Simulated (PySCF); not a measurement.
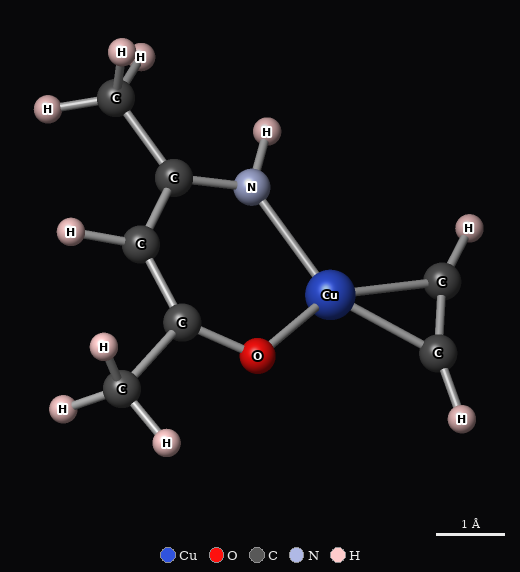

Starting structure of C7H10CuNO. Style: ball-and-stick. Shown at a tilt.

The start comes from GFN2-xTB. Its atoms were then displaced at random by about 0.03 Å.

The calculation used PBE0-D3(BJ)/def2-SVP geometry optimisation, gas phase in PySCF 2.14.0, density-fitted response routines.

```xyz
20

Cu   -0.7423   -1.6806    0.0143
O     1.0170   -1.3019   -0.2013
C     1.4077   -0.1040   -0.2034
C     3.0639    0.0712   -0.3581
C     0.7226    1.0497   -0.0455
C    -0.6641    1.1976    0.1592
C    -1.1815    2.5693    0.3050
N    -1.4189    0.1744    0.1838
H     3.1756    0.7542   -1.1152
H     3.3893    0.4768    0.5882
H     3.3885   -0.9136   -0.5152
H     1.3063    1.9971   -0.0073
H    -0.6686    3.2085    0.9284
H    -2.2731    2.5635    0.7239
H    -1.2471    3.0216   -0.6736
H    -2.4421    0.4481    0.3553
C    -1.0815   -3.4730   -0.1031
C    -2.2043   -2.9247    0.0823
H    -0.3888   -4.3102   -0.2231
H    -3.2964   -2.8098    0.2048
```

> What does the optimiser find from here?

After 22 geometry steps the energy has fallen by 27.2 kcal/mol. The atom that moves furthest after the best rigid fit is H10 (1.01 Å). By element the largest moves are H 1.01 Å, C 0.13 Å, Cu 0.12 Å, O 0.09 Å, N 0.05 Å. Among the contacts that change: C3–C4 1.673 → 1.507 Å, Cu1–C17 1.828 → 1.953 Å, Cu1–O2 1.813 → 1.929 Å, Cu1–C5 3.099 → 3.187 Å. Bond angles that change, for instance: H9–C4–H11 118.7° → 109.3°, C3–C4–H9 104.2° → 113.2°, N8–Cu1–C18 110.1° → 116.4°. Among other motions, torsion angles change about C3–C4 by about 55°. Cost: 3.9 min on 2 threads of Intel(R) Xeon(R) 6975P-C, with other jobs on the host.

The structure at the end:

```xyz
20

Cu   -0.8463   -1.6279    0.0473
O     1.0321   -1.2302   -0.1418
C     1.4904   -0.0469   -0.1451
C     2.9844    0.0534   -0.3150
C     0.7468    1.1320   -0.0071
C    -0.6577    1.2215    0.1445
C    -1.2477    2.6070    0.2168
N    -1.4638    0.1859    0.1903
H     3.3519    1.0874   -0.3013
H     3.4771   -0.5205    0.4849
H     3.2700   -0.4212   -1.2667
H     1.2978    2.0727   -0.0272
H    -0.5904    3.2939    0.7674
H    -2.2345    2.5986    0.7026
H    -1.3706    3.0132   -0.8004
H    -2.4368    0.4548    0.3004
C    -1.0963   -3.5640   -0.0121
C    -2.2137   -3.0213    0.1348
H    -0.3438   -4.3329   -0.1291
H    -3.2865   -2.9413    0.2560
```

The end point in the same view:

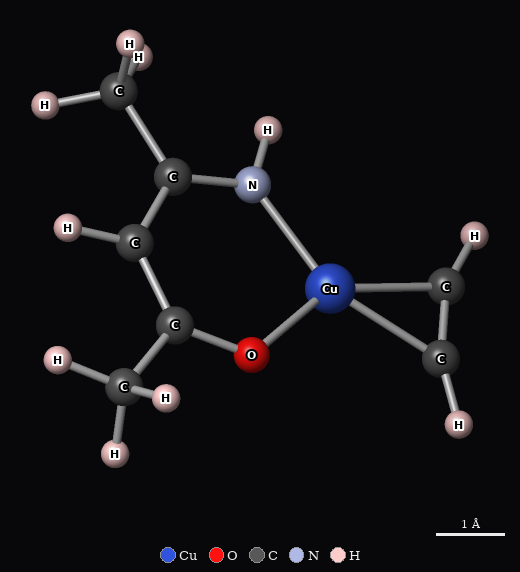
